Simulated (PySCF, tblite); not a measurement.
# C₂H₉BN₂Si: geometry, infrared bands and NMR shifts

What infrared bands and NMR shifts should C₂H₉BN₂Si (`C=CBN[SiH2]N`) show?

Computed with tblite 0.8.0 and PySCF 2.14.0, with density-fitted response routines of our own, on a single molecule in the gas phase. Atoms are numbered from 0 throughout.

### Step 1. The molecule as given

15 atoms, charge 0, multiplicity 1; geometry from: force field or distance geometry start.

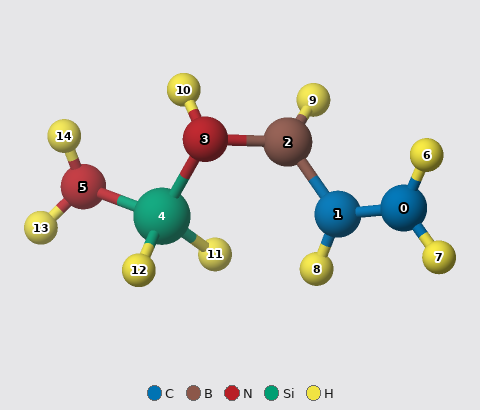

As it starts; carbon blue, boron brown, nitrogen red, silicon teal, hydrogen yellow, atoms numbered.

### Step 2. Geometry optimisation with GFN2-xTB

What the job is given:

```
{"job": {"kind": "relax", "xc": "GFN2-xTB", "basis": "xTB"}, "charge": 0, "multiplicity": 1}
C     -3.090300     0.019300    -0.259500
C     -1.775900     0.133000    -0.372100
B     -0.821600    -1.028200     0.137200
N      0.400800    -0.786800     0.953900
Si     1.417200     0.408100     0.103300
N      3.111400    -0.152300    -0.062900
H     -3.576700    -0.850500     0.163500
H     -3.768700     0.816600    -0.592900
H     -1.322300     1.032900    -0.800300
H     -0.895500    -2.019400    -0.500100
H      0.959100    -1.688800     0.979900
H      0.914800     0.674500    -1.263100
H      1.346500     1.657400     0.862700
H      3.791800     0.650400    -0.011400
H      3.304900    -0.869600     0.639800
```

On the command line:

```bash
$ OMP_NUM_THREADS=1 python probes_run.py task.json out
```

This one command runs all jobs of the session in turn.

The log of the run:

```text
step      E/eV     max force
  0    -480.71697    2.450
  1    -480.93332    1.701
  2    -481.10553    1.377
  3    -481.18389    0.893
  4    -481.24932    0.677
  5    -481.29204    0.661
  6    -481.36716    0.773
  7    -481.41366    0.863
  8    -481.45990    0.524
  9    -481.49606    0.519
 10    -481.53226    0.617
 11    -481.57635    0.789
 12    -481.62050    0.597
 13    -481.64646    0.399
 14    -481.66523    0.423
 15    -481.69215    0.555
 16    -481.71902    0.375
 17    -481.73085    0.314
 18    -481.74234    0.247
 19    -481.75344    0.395
 20    -481.76470    0.313
 21    -481.77264    0.198
 22    -481.77832    0.208
 23    -481.78561    0.397
 24    -481.79588    0.468
 25    -481.80530    0.293
 26    -481.81076    0.182
 27    -481.81390    0.168
 28    -481.81780    0.276
 29    -481.82391    0.289
 30    -481.83044    0.248
 31    -481.83566    0.212
 32    -481.83982    0.180
 33    -481.84349    0.212
 34    -481.84654    0.135
 35    -481.84810    0.072
 36    -481.84869    0.054
 37    -481.84904    0.053
 38    -481.84942    0.057
 39    -481.84997    0.072
 40    -481.85056    0.067
 41    -481.85104    0.048
 42    -481.85133    0.047
 43    -481.85156    0.041
 44    -481.85185    0.049
 45    -481.85222    0.058
 46    -481.85255    0.039
 47    -481.85278    0.040
 48    -481.85299    0.041
 49    -481.85331    0.065
 50    -481.85378    0.080
 51    -481.85427    0.063
 52    -481.85461    0.042
 53    -481.85486    0.044
 54    -481.85517    0.070
 55    -481.85564    0.084
 56    -481.85624    0.073
 57    -481.85681    0.059
 58    -481.85732    0.065
 59    -481.85785    0.084
 60    -481.85849    0.092
 61    -481.85907    0.070
 62    -481.85943    0.051
 63    -481.85966    0.037
 64    -481.85991    0.053
 65    -481.86019    0.068
 66    -481.86049    0.057
 67    -481.86072    0.039
 68    -481.86087    0.029
 69    -481.86097    0.026
 70    -481.86115    0.036
 71    -481.86126    0.030
 72    -481.86134    0.024
 73    -481.86140    0.017
 74    -481.86146    0.021
 75    -481.86154    0.028
 76    -481.86163    0.027
 77    -481.86171    0.028
 78    -481.86181    0.023
 79    -481.86192    0.023
 80    -481.86201    0.026
 81    -481.86207    0.018
 82    -481.86211    0.015
 83    -481.86215    0.016
 84    -481.86221    0.020
 85    -481.86228    0.025
 86    -481.86235    0.019
 87    -481.86240    0.016
 88    -481.86244    0.022
 89    -481.86249    0.024
 90    -481.86256    0.019
 91    -481.86263    0.020
 92    -481.86270    0.018
 93    -481.86275    0.018
 94    -481.86280    0.017
 95    -481.86285    0.019
 96    -481.86291    0.020
 97    -481.86298    0.019
 98    -481.86304    0.021
 99    -481.86310    0.021
100    -481.86315    0.017
101    -481.86318    0.014
102    -481.86320    0.012
103    -481.86322    0.007
```

The steps of the relaxation: (not every step is listed)

```csv
step,energy from step 0 (eV),largest force (eV/Å)
0,0.0000,2.4502
1,-0.2163,1.7009
2,-0.3886,1.3766
3,-0.4669,0.8932
4,-0.5324,0.6773
5,-0.5751,0.6609
6,-0.6502,0.7728
7,-0.6967,0.8632
8,-0.7429,0.5238
17,-1.0139,0.3143
26,-1.0938,0.1818
35,-1.1311,0.0718
44,-1.1349,0.0493
53,-1.1379,0.0444
62,-1.1425,0.0506
71,-1.1443,0.0301
80,-1.1450,0.0258
89,-1.1455,0.0237
98,-1.1461,0.0206
99,-1.1461,0.0206
100,-1.1462,0.0174
101,-1.1462,0.0141
102,-1.1462,0.0121
103,-1.1463,0.0070
```

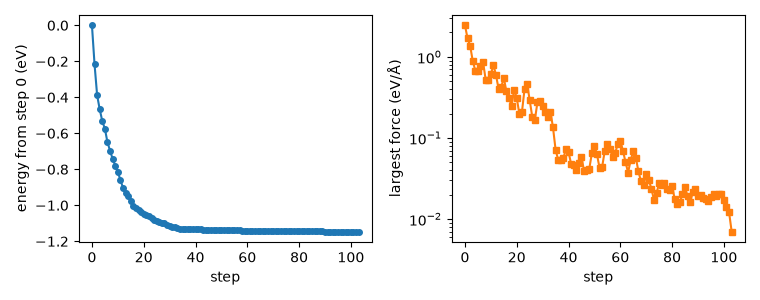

Energy and force, step by step.

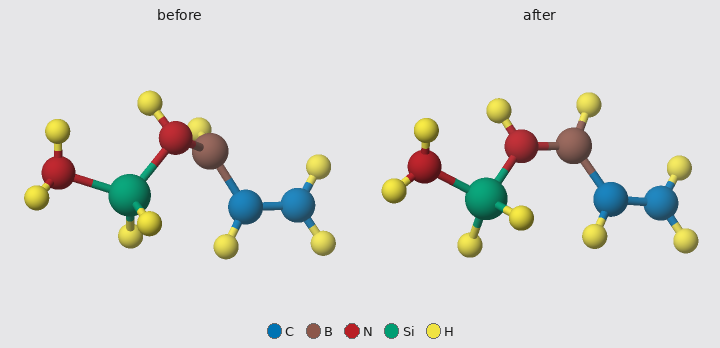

The geometry before (left) and after (right).

Distances of close pairs at the start and the end, largest changes first:

```csv
bond,before (Å),after (Å),change (Å)
B2–N3,1.490,1.398,-0.092
Si4–N5,1.792,1.726,-0.066
N3–H10,1.061,1.010,-0.051
N5–H13,1.054,1.006,-0.047
N3–Si4,1.784,1.742,-0.043
C1–B2,1.587,1.557,-0.030
C0–H7,1.099,1.081,-0.018
Si4–H11,1.480,1.464,-0.016
```

The next job starts from the end point, and lists it.

### Step 3. Harmonic vibrations with GFN2-xTB

What the job is given:

```
{"job": {"kind": "ir", "xc": "GFN2-xTB", "basis": "xTB"}, "charge": 0, "multiplicity": 1}
C     -3.128673     0.023756    -0.281215
C     -1.803536     0.095599    -0.204520
B     -0.872047    -1.104197     0.136383
N      0.512880    -0.921492     0.192164
Si     1.495564     0.491831    -0.073048
N      3.096645    -0.108019     0.166687
H     -3.650558    -0.902796    -0.098860
H     -3.754142     0.870472    -0.526193
H     -1.343477     1.059009    -0.403338
H     -1.317697    -2.172168     0.348016
H      1.059594    -1.749566     0.379324
H      1.453200     0.944232    -1.464540
H      1.072695     1.550714     0.857164
H      3.861053     0.497342    -0.081554
H      3.314085    -0.578040     1.031617
```

The log of the run:

```text
mode    cm-1     km/mol
  1      44.5      0.68
  2      80.6      1.01
  3     119.3      0.44
  4     192.3      3.77
  5     208.8      0.50
  6     230.7     13.73
  7     295.7      1.14
  8     463.9      2.65
  9     508.8      8.19
 10     533.6     61.14
 11     567.8    236.79
 12     581.5     71.34
 13     646.3     15.24
 14     731.3    196.53
 15     740.5     36.62
 16     785.7    144.80
 17     798.2    122.38
 18     842.7    217.95
 19     893.6    226.47
 20     894.5     33.30
 21     925.1     17.41
 22    1042.9      8.44
 23    1053.6     48.43
 24    1069.9     18.01
 25    1251.3     29.94
 26    1290.8     70.66
 27    1361.8    473.97
 28    1423.3     30.29
 29    1535.6     52.37
 30    1660.6     35.72
 31    2166.5    394.09
 32    2243.2    245.48
 33    2574.4    201.54
 34    3012.5     77.18
 35    3061.7     57.27
 36    3093.3     60.59
 37    3438.6      1.85
 38    3472.8      4.31
 39    3517.4      1.08
```

Which atoms move in the most intense modes:

```csv
cm⁻¹,km/mol,atoms
568,236.8,"H11 24 %, H13 20 %, H12 20 %, H14 14 %"
731,196.5,"H12 29 %, Si4 15 %, H11 15 %, H13 12 %"
843,217.9,"H14 31 %, H13 23 %, Si4 13 %, N5 12 %"
894,226.5,"N5 45 %, Si4 39 %"
1362,474.0,"B2 44 %, N3 36 %"
2166,394.1,H12 93 %
2243,245.5,H11 93 %
2574,201.5,H9 92 %
```

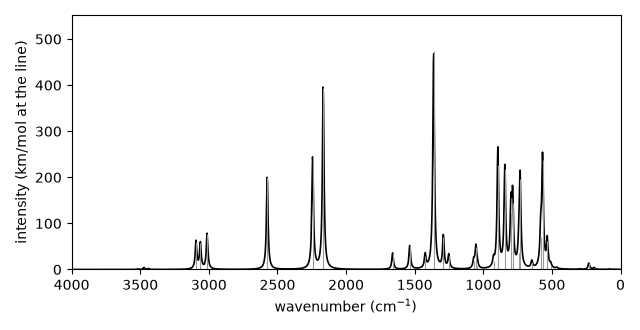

The infrared spectrum from these modes, unscaled. Lines are broadened to a width of 14 cm⁻¹ (Lorentzian).

### Step 4. Shielding tensors: PBE0/pcSseg-1

The job, as its differences from that of step 3:

```diff
@@ -1,2 +1,2 @@
-{"job": {"kind": "ir", "xc": "GFN2-xTB", "basis": "xTB"}, "charge": 0, "multiplicity": 1}
+{"job": {"kind": "nmr", "xc": "PBE0", "basis": "pcSseg-1"}, "charge": 0, "multiplicity": 1}
 C     -3.128673     0.023756    -0.281215
```

Level: GIAO PBE0/pcSseg-1 NMR shielding, non-relativistic, gas phase.

The log of the run:

```text
coarse grid: 12592 points
cycle   1  E = -505.0109007144  dE =  4.984e-01  |g| = 5.781e-01  |ddm| = 3.358e+00
cycle   2  E = -504.9688223643  dE =  4.208e-02  |g| = 7.308e-01  |ddm| = 1.045e+00
cycle   3  E = -505.0870384372  dE = -1.182e-01  |g| = 8.920e-02  |ddm| = 6.365e-01
cycle   4  E = -505.0888211998  dE = -1.783e-03  |g| = 3.308e-02  |ddm| = 9.157e-02
cycle   5  E = -505.0890696040  dE = -2.484e-04  |g| = 1.196e-02  |ddm| = 3.102e-02
cycle   6  E = -505.0891035108  dE = -3.391e-05  |g| = 2.716e-03  |ddm| = 1.158e-02
cycle   7  E = -505.0891052934  dE = -1.783e-06  |g| = 6.316e-04  |ddm| = 2.478e-03
final grid: 115888 points
cycle   8  E = -505.1165613789  dE = -2.469e-05  |g| = 8.549e-03  |ddm| = 2.130e-02
cycle   9  E = -505.1165532500  dE =  8.129e-06  |g| = 1.068e-02  |ddm| = 1.468e-02
cycle  10  E = -505.1165780832  dE = -2.483e-05  |g| = 1.037e-03  |ddm| = 8.024e-03
cycle  11  E = -505.1165783419  dE = -2.587e-07  |g| = 2.163e-04  |ddm| = 9.315e-04
cycle  12  E = -505.1165783511  dE = -9.213e-09  |g| = 1.012e-04  |ddm| = 2.215e-04
cycle  13  E = -505.1165783535  dE = -2.409e-09  |g| = 2.419e-05  |ddm| = 9.827e-05
cycle  14  E = -505.1165783536  dE = -1.291e-10  |g| = 6.830e-06  |ddm| = 2.156e-05
converged SCF energy = -505.1165783536

GIAO shielding tensors (ppm)
atom      isotropic    diamagn.    paramagn.     s11        s22        s33       span
  0 C       38.080     252.060    -213.980    -85.750     38.476    161.514    247.263
  1 C       39.047     261.689    -222.642    -83.795     28.941    171.996    255.791
  2 B       60.580     194.142    -133.561     26.119     45.664    109.957     83.837
  3 N      147.290     323.978    -176.688     46.835    192.185    202.851    156.016
  4 Si     383.682     880.026    -496.344    362.795    368.530    419.720     56.925
  5 N      257.023     315.651     -58.629    217.956    260.402    292.711     74.755
  6 H       25.337      29.961      -4.624     21.824     25.290     28.896      7.072
  7 H       25.148      29.335      -4.187     21.972     24.961     28.510      6.538
  8 H       25.068      35.293     -10.225     20.670     24.475     30.060      9.390
  9 H       26.608      31.428      -4.820     25.578     25.620     28.628      3.050
 10 H       27.731      32.395      -4.664     21.950     28.597     32.647     10.697
 11 H       26.454      30.567      -4.113     23.150     24.980     31.232      8.082
 12 H       26.035      31.064      -5.029     22.342     25.108     30.653      8.311
 13 H       31.598      28.507       3.091     24.249     26.902     43.643     19.394
 14 H       31.581      30.483       1.099     24.420     28.434     41.890     17.471
```

It took 18 s on 1 thread of Arm Neoverse V1, shared host; peak memory 0.72 GiB.

The references, computed at this level on geometries of the same kind, shield at (ppm): ¹H TMS 31.72, ¹³C TMS 186.9, ²⁹Si TMS 349.2, ¹⁵N NH3 267.7, ¹¹B BF3·OEt2 100.1. Their shielding less the atom's gives the shift. The references are single molecules in the gas phase, so shifts against H2O, NH3, PH3, H3PO4 or CFCl3 are not on the usual liquid scales and can be off by tens of ppm. Atoms listed in one row are averaged.

```csv
atoms,environment,σ (ppm),δ (ppm),δ scaled to CDCl3
C0,terminal =CH2 carbon,38.1,148.8,143.4
C1,alkene CH,39.0,147.9,142.4
H8,hydrogen on an alkene CH,25.07,6.65,6.37
H7,hydrogen on a terminal =CH2 carbon,25.15,6.57,6.30
H6,hydrogen on a terminal =CH2 carbon,25.34,6.38,6.12
"H11, H12",hydrogen on a silicon bonded to 2 N,26.24,5.47,–
H9,"hydrogen on a boron bonded to C, N",26.61,5.11,–
H10,"hydrogen on a nitrogen bonded to B, Si",27.73,3.99,–
"H13, H14",hydrogen on a nitrogen bonded to Si,31.59,0.13,–
B2,"boron bonded to C, N, H",60.6,39.5,–
N3,"nitrogen bonded to B, Si, H",147.3,120.4,–
N5,"nitrogen bonded to Si, 2 H",257.0,10.7,–
Si4,"silicon bonded to 2 N, 2 H",383.7,-34.5,–
```

The scaled column applies a straight-line fit of computed shieldings to shifts measured in CDCl3 (root-mean-square error 0.16 ppm for H, 1.9 ppm for C).

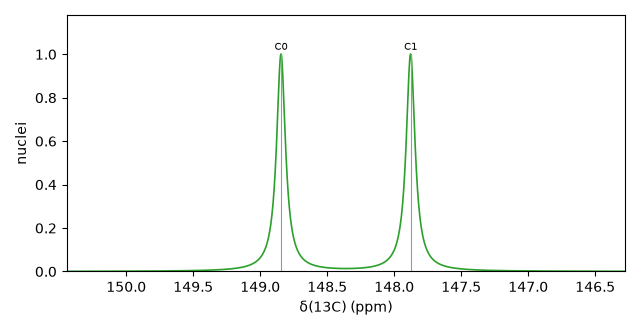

¹³C lines at the computed shifts, without couplings. Lines are broadened to a width of 0.08 ppm (Lorentzian).

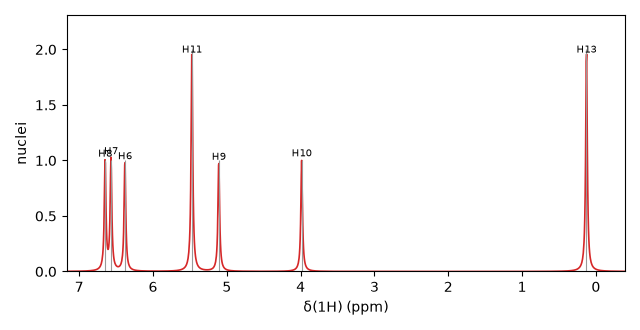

¹H lines at the computed shifts, without couplings. Lines are broadened to a width of 0.03 ppm (Lorentzian).

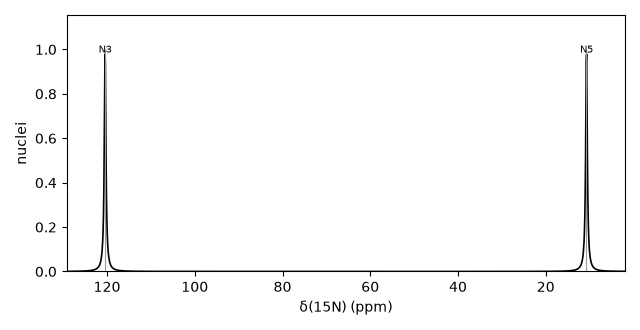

¹⁵N lines at the computed shifts, without couplings. Lines are broadened to a width of 0.44 ppm (Lorentzian).

The run also stored atomic charges by several schemes (e):

```csv
atoms,Mulliken,IAO,Hirshfeld,ESP fit
C0,-0.15,-0.25,-0.07,-0.41
C1,-0.43,-0.27,-0.12,-0.10
B2,0.39,0.11,0.12,0.21
N3,-0.65,-0.65,-0.26,-0.59
Si4,0.80,1.03,0.41,0.79
N5,-0.64,-0.84,-0.32,-1.05
```

IAO charges:

C0 -0.25; C1 -0.27; B2 0.11; N3 -0.65; Si4 1.03; N5 -0.84; H6 0.15; H7 0.15; H8 0.13; H9 -0.01; H10 0.27; H11 -0.15; H12 -0.17; H13 0.26; H14 0.26

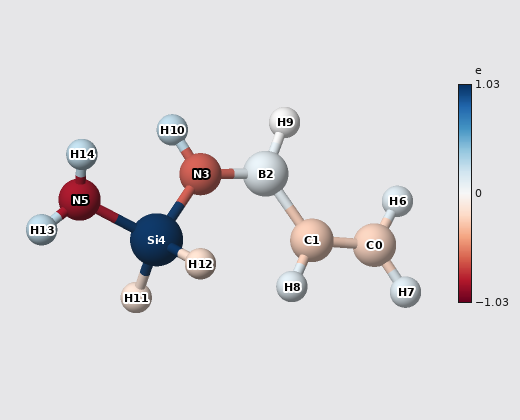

IAO charges, as colours on the atoms.

Mayer bond orders: C0–C1 1.98, C1–B2 0.96, B2–N3 1.29, N3–Si4 0.91, Si4–N5 1.04.

### Step 5. Results

```
                                                              quantity                                         value
                             strongest single infrared mode (GFN2-xTB)                         1362 cm⁻¹, 474 km/mol
                                          zero-point energy (GFN2-xTB)                                 70.6 kcal/mol
                                ¹³C shifts against TMS (PBE0/pcSseg-1)                              148.8, 147.9 ppm
¹H shifts against TMS (PBE0/pcSseg-1, means over atoms taken as alike)  6.65, 6.57, 6.38, 5.47, 5.11, 3.99, 0.13 ppm
                           ¹¹B shifts against BF3·OEt2 (PBE0/pcSseg-1)                                      39.5 ppm
                                ¹⁵N shifts against NH3 (PBE0/pcSseg-1)                               120.4, 10.7 ppm
                               ²⁹Si shifts against TMS (PBE0/pcSseg-1)                                     -34.5 ppm
```

**Reading.** The optimisation took 103 steps and gained 1.146 eV; among the close pairs (by a distance rule), B2–N3 changed most, from 1.490 to 1.398 Å. No mode is imaginary among the 39: a minimum at this level. The strongest single mode, at 1362 cm⁻¹, moves mainly B2 and N3. Unscaled tight-binding wavenumbers are off by several per cent, some by more. Its intensities can rank the bands wrongly. The most deshielded carbon is C0 (terminal =CH2 carbon), at 148.8 ppm: an sp2 carbon of a C=C bond. The most deshielded hydrogen is H8 (hydrogen on an alkene CH), at 6.65 ppm: olefinic region.
